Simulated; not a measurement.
# K3AsOs: a trial structure relaxed, part 2 of 4

Aim: relax K3AsOs from this start, rhombohedral perovskite type (R-3c, No. 167), and see where it ends.

DFT PBE, scalar-relativistic, plane waves, PAW. Earlier steps stand in the parts before.

## (3) Rough relaxation on the coarse mesh

Input file input.yaml:

```yaml
crystal:
  lattice:
    - [3.4412123076, 1.9867848521, 5.6069504017]
    - [-3.4412123076, 1.9867848521, 5.6069504017]
    - [0.0, -3.9735697043, 5.6069504017]
  atoms:
    - { symbol: K, position: [0.225, 0.275, 0.75] }
    - { symbol: K, position: [0.275, 0.75, 0.225] }
    - { symbol: K, position: [0.775, 0.725, 0.25] }
    - { symbol: K, position: [0.25, 0.775, 0.725] }
    - { symbol: K, position: [0.725, 0.25, 0.775] }
    - { symbol: K, position: [0.75, 0.225, 0.275] }
    - { symbol: As, position: [0.75, 0.75, 0.75] }
    - { symbol: As, position: [0.25, 0.25, 0.25] }
    - { symbol: Os, position: [0.5, 0.5, 0.5] }
    - { symbol: Os, position: [0.0, 0.0, 0.0] }
basis:
  ecutwfc: 420
kpoints:
  mp_grid: { grid: [3, 3, 3] }
hamiltonian:
  xc: pbe
scf:
  occupations: { method: gaussian, width: 0.1 }
  lower_state_search: "off"
output:
  forces: true
  stress: true
  eigenvalues: true
relax:
  adjacent_minimum: "off"
  f_tol: 0.04
  max_steps: 70
  cell: { stress_tol: 0.4 }
```

Launch:

```sh
> dft run input.yaml --threads 1 --pin off --max-ram 2560MiB --backend cpu --events-out ev --progress --plain --runs-dir out
```

The log of the run:

```text
Warning: RAYON_NUM_THREADS=1 ignored (pool sized by the plan → 1); use --threads N
Engine: dft, aarch64-unknown-linux-gnu
Pseudopotentials: kind: paw
Pseudopotential: K, paw, valence charge 9, recommended cutoff 420 eV (normal), K.paw
Pseudopotential: As, paw, valence charge 15, recommended cutoff 420 eV (normal), As.paw
Pseudopotential: Os, paw, valence charge 16, recommended cutoff 420 eV (normal), Os.paw
Functional definition: PBE
  parameter kappa = 0.804
  parameter beta = 0.06672455060314922
  exchange = pbe_x(kappa = kappa, mu = beta*pi^2/3)
  correlation = pbe_c(beta = beta)
Crystal: 10 atoms, lattice volume = 230.007 Å³
Basis set: ecut = 420 eV, 4537 PW (Γ), exchange–correlation on 96×96×96 points (8 copies of the dense FFT grid, shifted against one another)
Bands: 70, of which v1, the nominal top of the filled ones, is band 58 counted from 1 (57 counted from 0)
Symmetry: 12 space group operations
Space group: R-3c (ITA 167), of the structure as read, at distance tolerance 6.1e-5 Å
k-points: 6 of 27
Non-local potential: K, projectors of the file, l = 0: 3, l = 1: 2, l = 2: 2
Non-local potential: As, projectors of the file, l = 0: 2, l = 1: 2, l = 2: 3, l = 3: 1
Non-local potential: Os, projectors of the file, l = 0: 3, l = 1: 2, l = 2: 2, l = 3: 1
PAW form: soft (Blöchl's): semilocal exchange-correlation on the pseudo side does not see the compensation charge
PAW one-centre angular grid: K, 110 points (default); XC on 64 Gauss nodes
PAW one-centre angular grid: As, 590 points (default); XC on 64 Gauss nodes
PAW one-centre angular grid: Os, 590 points (default); XC on 64 Gauss nodes
Initial density: superposition of atomic densities (neutral atoms: chi_scale 0, normalization atom), corrected by the library's trained network
Initial wavefunctions: pseudopotential atomic-orbital guess
Functional: x = pbe(κ = 0.804, μ = 0.2195149727645171), c = pbe(β = 0.06672455060314922)
SCF iter   1: F=—  HF=-41688.002496 eV  |F-HF|=—  |Δ(HF+E_count)|=         —  Δρ=1.80e-2  dr2=2.03e0  ethr=1.77e-3  ⟨swp⟩=6.2  Hψ=1528  notcnv=0  defer=4
preconditioner: auto → Kerker (q_TF=auto, 2.434 Å⁻¹)  [metal: Δε(μ)=0.034 eV  Ē_g=11.435 eV  σ=0.100 eV  W_gap=0.19  n_scr=58 (ndim 8)  ℏωp=20.2 eV  f_vac=0.000  D(μ)=12.57/eV (n_scr^D=112)]
SCF iter   2: F=—  HF=-41687.821841 eV  |F-HF|=—  |Δ(HF+E_count)|=   1.81e-1  Δρ=1.01e-2  dr2=7.00e-1  ethr=1.75e-3  ⟨swp⟩=1.5  Hψ=489  notcnv=0  defer=4
SCF iter   3: F=—  HF=-41687.734920 eV  |F-HF|=—  |Δ(HF+E_count)|=   8.69e-2  Δρ=3.19e-3  dr2=2.11e-2  ethr=6.04e-4  ⟨swp⟩=2.0  Hψ=531  notcnv=0  defer=9
SCF iter   4: F=—  HF=-41687.733535 eV  |F-HF|=—  |Δ(HF+E_count)|=   1.38e-3  Δρ=1.11e-3  dr2=9.36e-3  ethr=1.82e-5  ⟨swp⟩=2.0  Hψ=755  notcnv=0  defer=14
SCF iter   5: F=—  HF=-41687.732733 eV  |F-HF|=—  |Δ(HF+E_count)|=   8.02e-4  Δρ=6.12e-4  dr2=2.23e-3  ethr=8.07e-6  ⟨swp⟩=1.0  Hψ=405  notcnv=0  defer=14
SCF iter   6: F=—  HF=-41687.732665 eV  |F-HF|=—  |Δ(HF+E_count)|=   6.78e-5  Δρ=1.39e-4  dr2=8.78e-5  ethr=1.92e-6  ⟨swp⟩=1.0  Hψ=405  notcnv=0  defer=14
SCF iter   7: F=—  HF=-41687.732441 eV  |F-HF|=—  |Δ(HF+E_count)|=   2.24e-4  Δρ=1.26e-4  dr2=6.84e-5  ethr=7.57e-8  ⟨swp⟩=2.0  Hψ=707  notcnv=0  defer=14
SCF iter   8: F=—  HF=-41687.732443 eV  |F-HF|=—  |Δ(HF+E_count)|=   1.34e-6  Δρ=3.21e-5  dr2=5.05e-6  ethr=5.90e-8  ⟨swp⟩=1.0  Hψ=405  notcnv=0  defer=14
SCF iter   9: F=—  HF=-41687.732443 eV  |F-HF|=—  |Δ(HF+E_count)|=   2.63e-7  Δρ=7.79e-6  dr2=2.18e-7  ethr=4.35e-9  ⟨swp⟩=2.0  Hψ=414  notcnv=0  defer=14
SCF iter  10: F=-41687.732443 eV  HF=-41687.732443 eV  |F-HF|=3.31e-8  |Δ(HF+E_count)|=   2.01e-8  Δρ=3.04e-6  dr2=4.10e-8  ethr=8.62e-11  ⟨swp⟩=10.7  Hψ=1549  notcnv=0
SCF 1 converged in 10 iterations: F = -41687.732443 eV  dr2 = 4.10e-8
relax step   1: F+E_penalty+E_count = -41687.73244290 eV  Δ(F+E_penalty+E_count) = +0.000e0 eV  max|allowed force component| = 3.911e-3 eV/Å  Δτ_max = 0.0000 Å  P = +15.905 GPa  Ω = 230.007 Å³  (10 SCF iters, dr2 threshold 1.00e-7 eV, accepted)
[... from here on, the SCF cycles and remarks between the steps are left out ...]
relax step   2: F+E_penalty+E_count = -41690.27263027 eV  Δ(F+E_penalty+E_count) = -2.540e0 eV  max|allowed force component| = 2.108e-2 eV/Å  Δτ_max = 0.0117 Å  P = +8.339 GPa  Ω = 264.884 Å³  energy of the carried Pulay correction = -2.829e-3 eV  (10 SCF iters, dr2 threshold 1.00e-6 eV, accepted)
relax step   3: F+E_penalty+E_count = -41691.70712514 eV  Δ(F+E_penalty+E_count) = -1.434e0 eV  max|allowed force component| = 3.888e-2 eV/Å  Δτ_max = 0.0021 Å  P = +4.193 GPa  Ω = 302.989 Å³  energy of the carried Pulay correction = -5.501e-3 eV  (10 SCF iters, dr2 threshold 1.00e-6 eV, accepted)
relax step   4: F+E_penalty+E_count = -41692.45365612 eV  Δ(F+E_penalty+E_count) = -7.465e-1 eV  max|allowed force component| = 6.537e-2 eV/Å  Δτ_max = 0.0209 Å  P = +1.682 GPa  Ω = 343.916 Å³  energy of the carried Pulay correction = -7.982e-3 eV  (11 SCF iters, dr2 threshold 1.00e-6 eV, accepted)
relax step   5: F+E_penalty+E_count = -41692.68800818 eV  Δ(F+E_penalty+E_count) = -2.344e-1 eV  max|allowed force component| = 1.297e-1 eV/Å  Δτ_max = 0.1391 Å  P = -0.365 GPa  Ω = 375.668 Å³  energy of the carried Pulay correction = -9.665e-3 eV  (10 SCF iters, dr2 threshold 1.00e-6 eV, accepted)
relax step   6: F+E_penalty+E_count = -41692.82527743 eV  Δ(F+E_penalty+E_count) = -1.373e-1 eV  max|allowed force component| = 1.673e-1 eV/Å  Δτ_max = 0.1738 Å  P = -1.232 GPa  Ω = 385.489 Å³  energy of the carried Pulay correction = -1.014e-2 eV  (12 SCF iters, dr2 threshold 1.00e-6 eV, accepted)
relax step   7: F+E_penalty+E_count = -41693.10217791 eV  Δ(F+E_penalty+E_count) = -2.769e-1 eV  max|allowed force component| = 1.177e-1 eV/Å  Δτ_max = 0.1949 Å  P = -0.896 GPa  Ω = 378.267 Å³  energy of the carried Pulay correction = -9.769e-3 eV  (12 SCF iters, dr2 threshold 1.00e-6 eV, accepted)
relax step   8: F+E_penalty+E_count = -41693.30765240 eV  Δ(F+E_penalty+E_count) = -2.055e-1 eV  max|allowed force component| = 9.639e-2 eV/Å  Δτ_max = 0.1935 Å  P = -0.270 GPa  Ω = 364.918 Å³  energy of the carried Pulay correction = -9.060e-3 eV  (13 SCF iters, dr2 threshold 1.00e-6 eV, accepted)
relax step   9: F+E_penalty+E_count = -41693.52314380 eV  Δ(F+E_penalty+E_count) = -2.155e-1 eV  max|allowed force component| = 1.700e-1 eV/Å  Δτ_max = 0.0596 Å  P = -0.130 GPa  Ω = 352.378 Å³  energy of the carried Pulay correction = -8.364e-3 eV  (13 SCF iters, dr2 threshold 1.00e-6 eV, accepted)
relax step  10: F+E_penalty+E_count = -41693.85655961 eV  Δ(F+E_penalty+E_count) = -3.334e-1 eV  max|allowed force component| = 2.106e-1 eV/Å  Δτ_max = 0.0420 Å  P = -0.342 GPa  Ω = 341.163 Å³  energy of the carried Pulay correction = -7.715e-3 eV  (12 SCF iters, dr2 threshold 1.00e-6 eV, accepted)
relax step  11: F+E_penalty+E_count = -41694.35327514 eV  Δ(F+E_penalty+E_count) = -4.967e-1 eV  max|allowed force component| = 2.035e-1 eV/Å  Δτ_max = 0.0231 Å  P = -0.648 GPa  Ω = 328.661 Å³  energy of the carried Pulay correction = -6.966e-3 eV  (10 SCF iters, dr2 threshold 1.00e-6 eV, accepted)
relax step  12: F+E_penalty+E_count = -41695.02356272 eV  Δ(F+E_penalty+E_count) = -6.703e-1 eV  max|allowed force component| = 1.551e-1 eV/Å  Δτ_max = 0.0102 Å  P = -1.030 GPa  Ω = 315.427 Å³  energy of the carried Pulay correction = -6.141e-3 eV  (10 SCF iters, dr2 threshold 1.00e-6 eV, accepted)
relax step  13: F+E_penalty+E_count = -41695.86700767 eV  Δ(F+E_penalty+E_count) = -8.434e-1 eV  max|allowed force component| = 1.165e-1 eV/Å  Δτ_max = 0.0135 Å  P = -1.384 GPa  Ω = 301.340 Å³  energy of the carried Pulay correction = -5.221e-3 eV  (9 SCF iters, dr2 threshold 1.00e-6 eV, accepted)
relax step  14: F+E_penalty+E_count = -41696.90503940 eV  Δ(F+E_penalty+E_count) = -1.038e0 eV  max|allowed force component| = 1.013e-1 eV/Å  Δτ_max = 0.0199 Å  P = -1.616 GPa  Ω = 286.286 Å³  energy of the carried Pulay correction = -4.188e-3 eV  (9 SCF iters, dr2 threshold 1.00e-6 eV, accepted)
relax step  15: F+E_penalty+E_count = -41698.14765653 eV  Δ(F+E_penalty+E_count) = -1.243e0 eV  max|allowed force component| = 7.906e-2 eV/Å  Δτ_max = 0.0178 Å  P = -1.761 GPa  Ω = 270.842 Å³  energy of the carried Pulay correction = -3.068e-3 eV  (8 SCF iters, dr2 threshold 1.00e-6 eV, accepted)
relax step  16: F+E_penalty+E_count = -41699.57439692 eV  Δ(F+E_penalty+E_count) = -1.427e0 eV  max|allowed force component| = 6.466e-2 eV/Å  Δτ_max = 0.0178 Å  P = -1.916 GPa  Ω = 255.018 Å³  energy of the carried Pulay correction = -1.848e-3 eV  (9 SCF iters, dr2 threshold 1.00e-6 eV, accepted)
relax step  17: F+E_penalty+E_count = -41701.03270943 eV  Δ(F+E_penalty+E_count) = -1.458e0 eV  max|allowed force component| = 5.373e-2 eV/Å  Δτ_max = 0.0195 Å  P = -0.721 GPa  Ω = 238.731 Å³  energy of the carried Pulay correction = -5.108e-4 eV  (7 SCF iters, dr2 threshold 1.00e-6 eV, accepted)
relax step  18: F+E_penalty+E_count = -41701.66836518 eV  Δ(F+E_penalty+E_count) = -6.357e-1 eV  max|allowed force component| = 4.591e-2 eV/Å  Δτ_max = 0.0018 Å  P = +3.322 GPa  Ω = 223.116 Å³  energy of the carried Pulay correction = +8.628e-4 eV  (7 SCF iters, dr2 threshold 1.00e-6 eV, accepted)
relax step  19: F+E_penalty+E_count = -41701.12844928 eV  Δ(F+E_penalty+E_count) = +5.399e-1 eV  max|allowed force component| = 4.462e-1 eV/Å  Δτ_max = 0.1279 Å  P = -6.940 GPa  Ω = 244.682 Å³  energy of the carried Pulay correction = -9.676e-4 eV  (7 SCF iters, dr2 threshold 1.00e-6 eV, rejected (line search))
relax step  20: F+E_penalty+E_count = -41701.64579092 eV  Δ(F+E_penalty+E_count) = +2.257e-2 eV  max|allowed force component| = 2.127e-1 eV/Å  Δτ_max = 0.0600 Å  P = -1.873 GPa  Ω = 235.139 Å³  energy of the carried Pulay correction = -1.853e-4 eV  (8 SCF iters, rejected (line search))
relax step  21: F+E_penalty+E_count = -41701.73604616 eV  Δ(F+E_penalty+E_count) = -6.768e-2 eV  max|allowed force component| = 4.166e-2 eV/Å  Δτ_max = 0.0032 Å  P = +0.492 GPa  Ω = 229.139 Å³  energy of the carried Pulay correction = +3.308e-4 eV  (8 SCF iters, accepted)
relax step  22: F+E_penalty+E_count = -41701.73972076 eV  Δ(F+E_penalty+E_count) = -3.675e-3 eV  max|allowed force component| = 9.784e-3 eV/Å  Δτ_max = 0.0085 Å  P = +0.033 GPa  Ω = 229.973 Å³  energy of the carried Pulay correction = +2.592e-4 eV  (6 SCF iters, dr2 threshold 1.00e-6 eV, accepted)
relax step  23: F+E_penalty+E_count = -41703.47146931 eV  Δ(F+E_penalty+E_count) = -1.732e0 eV  max|allowed force component| = 9.804e-3 eV/Å  Δτ_max = 0.0000 Å  P = +8.077 GPa  Ω = 229.973 Å³  stress off target by 1.19e1 GPa  SCF on the basis re-selected at this cell (its energy is not comparable with the rows above)  (7 SCF iters)
relax step  24: F+E_penalty+E_count = -41704.26596303 eV  Δ(F+E_penalty+E_count) = -7.945e-1 eV  max|allowed force component| = 5.234e-2 eV/Å  Δτ_max = 0.0133 Å  P = +5.125 GPa  Ω = 242.897 Å³  energy of the carried Pulay correction = -1.031e-3 eV  (6 SCF iters, dr2 threshold 1.00e-6 eV, accepted)
relax step  25: F+E_penalty+E_count = -41704.86893310 eV  Δ(F+E_penalty+E_count) = -6.030e-1 eV  max|allowed force component| = 1.680e-2 eV/Å  Δτ_max = 0.0114 Å  P = +2.335 GPa  Ω = 259.833 Å³  energy of the carried Pulay correction = -2.271e-3 eV  (6 SCF iters, dr2 threshold 1.00e-6 eV, accepted)
relax step  26: F+E_penalty+E_count = -41705.06977540 eV  Δ(F+E_penalty+E_count) = -2.008e-1 eV  max|allowed force component| = 2.273e-3 eV/Å  Δτ_max = 0.0064 Å  P = +0.515 GPa  Ω = 275.257 Å³  energy of the carried Pulay correction = -3.317e-3 eV  (6 SCF iters, dr2 threshold 1.00e-6 eV, accepted)
relax step  27: F+E_penalty+E_count = -41705.07945797 eV  Δ(F+E_penalty+E_count) = -9.683e-3 eV  max|allowed force component| = 1.469e-3 eV/Å  Δτ_max = 0.0017 Å  P = -0.035 GPa  Ω = 280.402 Å³  energy of the carried Pulay correction = -3.661e-3 eV  (6 SCF iters, dr2 threshold 1.00e-6 eV, accepted)
relax step  28: F+E_penalty+E_count = -41705.10184632 eV  Δ(F+E_penalty+E_count) = -2.239e-2 eV  max|allowed force component| = 1.653e-3 eV/Å  Δτ_max = 0.0000 Å  P = +0.133 GPa  Ω = 280.402 Å³  stress off target by 1.89e-1 GPa  SCF on the basis re-selected at this cell (its energy is not comparable with the rows above)  (6 SCF iters)
basis re-selected at this cell: Δ(F+E_penalty+E_count) = -2.239e-2 eV, ΔP = +0.168 GPa vs the last step (what re-selecting the basis moved, of the pressure what is left beyond the Pulay correction that the steps carried, after the strain that the cell walked since its last selection, with what the two solves' SCF thresholds leave and, on support functions, any second-order correction that the steps lacked; it is no measure of the basis error at this ecutwfc). This SCF's stress stands 1.89e-1 GPa from its target on what of the cell is left free (relax.cell.stress_tol is 4.00e-1 GPa) and its largest allowed force component is 1.65e-3 eV/Å (relax.f_tol is 4.00e-2 eV/Å): within both
SCF converged after 6 iterations
Free energy (F): -41705.101846 eV
Harris-Foulkes:  -41705.101846 eV  (|F-HF|=3.86e-10)
Internal energy: -41705.100694 eV  (E = F + TS)
E sigma→0 (E₀):  -41705.101270 eV
Entropy (-TS):   -0.001153 eV (-0.115 meV/atom)
Fermi energy:    7.985214 eV
--- Per-component energies (eV) ---
  E_band       = -1652.729266
  E_kinetic    = 2862.248359
  E_local      = -11471.926325  (includes V_loc(G=0)·N_el)
  E_nonlocal   = -1265.562503
  E_hartree    = 5034.165227
  E_xc         = -1501.027489
  E_vxc        = -1713.413315  (∫ρ·V_xc dr)
  E_paw        = -26387.439326  (= ΣΔE_a)
  E_vpaw       = -132.405695  (= ΣTr[D̂ρ^β])
  E_aug_tail   = -0.000158  (compensation charges beyond the density's cutoff)
  E_ewald      = -8975.558479
  E_smearing   = -0.001153  (= −TS)
  E_closure    = -0.000000  (closes the sum)
  Σ components = -41705.101846   (vs F -41705.101846, Δ=0.00e0)
--- Forces (eV/Å), atoms counted from 1 ---
  atom   1  K      0.00165314     0.00000000     0.00000000
  atom   2  K     -0.00082657    -0.00143166    -0.00000000
  atom   3  K     -0.00165314    -0.00000000    -0.00000000
  atom   4  K      0.00082657    -0.00143166    -0.00000000
  atom   5  K      0.00082657     0.00143166     0.00000000
  atom   6  K     -0.00082657     0.00143166     0.00000000
  atom   7  As    -0.00000000    -0.00000000     0.00000000
  atom   8  As     0.00000000     0.00000000    -0.00000000
  atom   9  Os     0.00000000    -0.00000000    -0.00000000
  atom  10  Os     0.00000000     0.00000000    -0.00000000
  max |Σ_I F_I| component: 2.06e-18 eV/Å
--- Stress (GPa, compression-positive) ---
        0.189356      -0.000000       0.000000
       -0.000000       0.189356       0.000000
        0.000000       0.000000       0.020846
  P = ⅓ Tr σ = 0.1332 GPa (1.332 kbar)
--- Band table (eV; the first three rows and the last of 6) ---
  k-point 0: bands = ["-76.5647", "-76.5647", "-36.5862", "-36.5762", "-35.7671", "-35.7671", "-35.7668", "-35.7668", "-27.2748", "-27.2748", "-27.2748", "-27.2748", "-27.1918", "-27.1798", "-27.1798", "-27.1786", "-27.1786", "-27.1715", "-23.6011", "-23.5216", "-23.4681", "-23.4681", "-23.4647", "-23.4647", "-7.4795", "-7.4795", "-7.4588", "-7.4588", "-7.1953", "-7.1953", "-7.0865", "-7.0309", "-6.9129", "-6.9129", "-6.8795", "-6.8795", "-6.8711", "-6.8711", "-6.8281", "-6.8075", "-6.7378", "-6.6404", "-3.0563", "-2.0998", "2.7413", "4.8491", "4.8491", "5.6977", "6.0287", "6.0287", "6.4472", "6.7916", "6.9768", "6.9768", "7.6762", "7.6762", "7.7575", "7.7575", "8.9613", "8.9613", "9.5589", "9.5589", "9.8126", "10.1945", "10.6509", "11.3469", "11.3893", "11.3893", "11.6759", "11.7999"]
[... 3 lines left out ...]
--- Relaxed structure (26 steps of the walk, 24 accepted, 2 SCFs on fresh bases) ---
  F+E_penalty+E_count = -41705.10184632 eV   max|allowed force component| = 1.653e-3 eV/Å   (the final SCF, on the basis selected at the relaxed cell)
  cell:  # Å, volume = 280.4020 Å³
    - [5.027436678922631, 2.902591919900259, 3.2025596952904563]
    - [-5.027436678922631, 2.902591919900259, 3.2025596952904563]
    - [-2.8755455862223404e-33, -5.805183839829077, 3.202559695264572]
  atoms:
    - { symbol: K, position: [0.08706534234742241, 0.41293465765257764, 0.75] }
    - { symbol: K, position: [0.41293465765257786, 0.7500000000000002, 0.08706534234742269] }
    - { symbol: K, position: [0.9129346576525776, 0.5870653423474226, 0.25] }
    - { symbol: K, position: [0.25, 0.9129346576525775, 0.5870653423474225] }
    - { symbol: K, position: [0.5870653423474226, 0.25000000000000006, 0.9129346576525775] }
    - { symbol: K, position: [0.7499999999999999, 0.08706534234742236, 0.4129346576525773] }
    - { symbol: As, position: [0.75, 0.75, 0.75] }
    - { symbol: As, position: [0.25, 0.25, 0.25] }
    - { symbol: Os, position: [0.5, 0.5, 0.5] }
    - { symbol: Os, position: [9.397244390091655e-20, 7.20949837443342e-19, -8.149222813480715e-19] }
```

It took 4.4 min on 1 thread of Arm Neoverse V1, shared host; peak memory 0.54 GiB.

Relaxation path:

| step | energy from step 1 (eV/cell) | largest force component (eV/Å) | pressure (GPa) | volume (Å³) |
| --- | --- | --- | --- | --- |
| 1 | 0.0000 | 0.0039 | 15.91 | 230.01 |
| 2 | -2.5402 | 0.0211 | 8.34 | 264.88 |
| 3 | -3.9747 | 0.0389 | 4.19 | 302.99 |
| 4 | -4.7212 | 0.0654 | 1.68 | 343.92 |
| 5 | -4.9556 | 0.1297 | -0.36 | 375.67 |
| 6 | -5.0928 | 0.1673 | -1.23 | 385.49 |
| 7 | -5.3697 | 0.1177 | -0.90 | 378.27 |
| 8 | -5.5752 | 0.0964 | -0.27 | 364.92 |
| 9 | -5.7907 | 0.1700 | -0.13 | 352.38 |
| 10 | -6.1241 | 0.2106 | -0.34 | 341.16 |
| 11 | -6.6208 | 0.2035 | -0.65 | 328.66 |
| 12 | -7.2911 | 0.1551 | -1.03 | 315.43 |
| 13 | -8.1346 | 0.1165 | -1.38 | 301.34 |
| 14 | -9.1726 | 0.1013 | -1.62 | 286.29 |
| 15 | -10.4152 | 0.0791 | -1.76 | 270.84 |
| 16 | -11.8420 | 0.0647 | -1.92 | 255.02 |
| 17 | -13.3003 | 0.0537 | -0.72 | 238.73 |
| 18 | -13.9359 | 0.0459 | 3.32 | 223.12 |
| 19 | -13.3960 | 0.4462 | -6.94 | 244.68 |
| 20 | -13.9133 | 0.2127 | -1.87 | 235.14 |
| 21 | -14.0036 | 0.0417 | 0.49 | 229.14 |
| 22 | -14.0073 | 0.0098 | 0.03 | 229.97 |
| 23 | -15.7390 | 0.0098 | 8.08 | 229.97 |
| 24 | -16.5335 | 0.0523 | 5.12 | 242.90 |
| 25 | -17.1365 | 0.0168 | 2.34 | 259.83 |
| 26 | -17.3373 | 0.0023 | 0.52 | 275.26 |
| 27 | -17.3470 | 0.0015 | -0.03 | 280.40 |
| 28 | -17.3694 | 0.0017 | 0.13 | 280.40 |

Step 1 is the start. Steps 23, 28 each repeat the geometry before them on a plane-wave basis chosen anew, so the energy can jump there without any move. Steps 19, 20 were tried and not accepted.

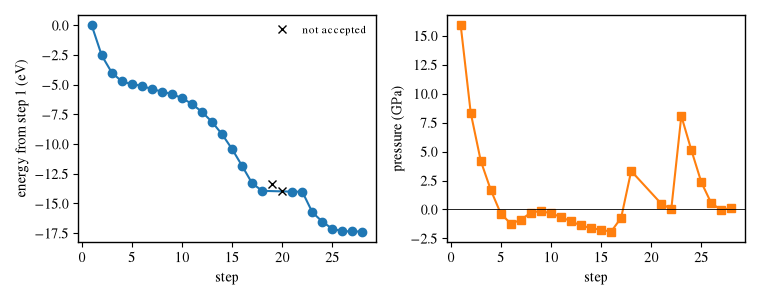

Energy and pressure along the relaxation.

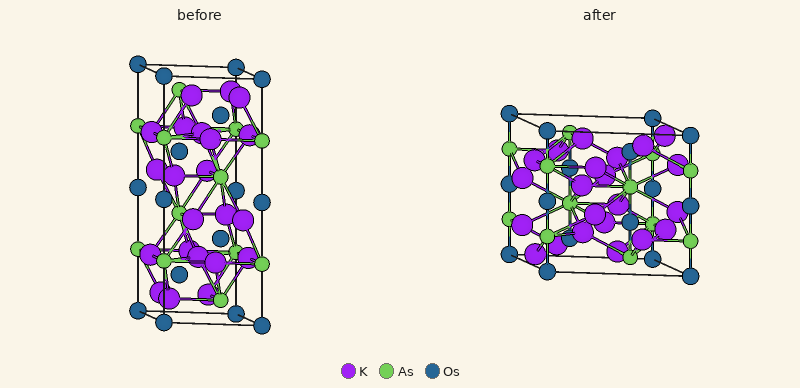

The structure before (left) and after (right) the relaxation, drawn at the same scale.

Lengths and angles in the start's conventional setting:

|  | before | after | change |
| --- | --- | --- | --- |
| a (Å) | 6.882 | 10.055 | +46.1 % |
| b (Å) | 6.882 | 10.055 | +46.1 % |
| c (Å) | 16.821 | 9.608 | -42.9 % |
| volume (Å³/atom) | 23.00 | 28.04 | +21.9 % |
| shortest distance (Å) | 2.438 | 2.402 | -1.5 % |
| space group (0.01 Å) | R-3c | R-3c | same |

Forces and stress were held to the start's 12 operations: a distortion of lower symmetry was not tested.

(Part 2 of 4 ends here.)
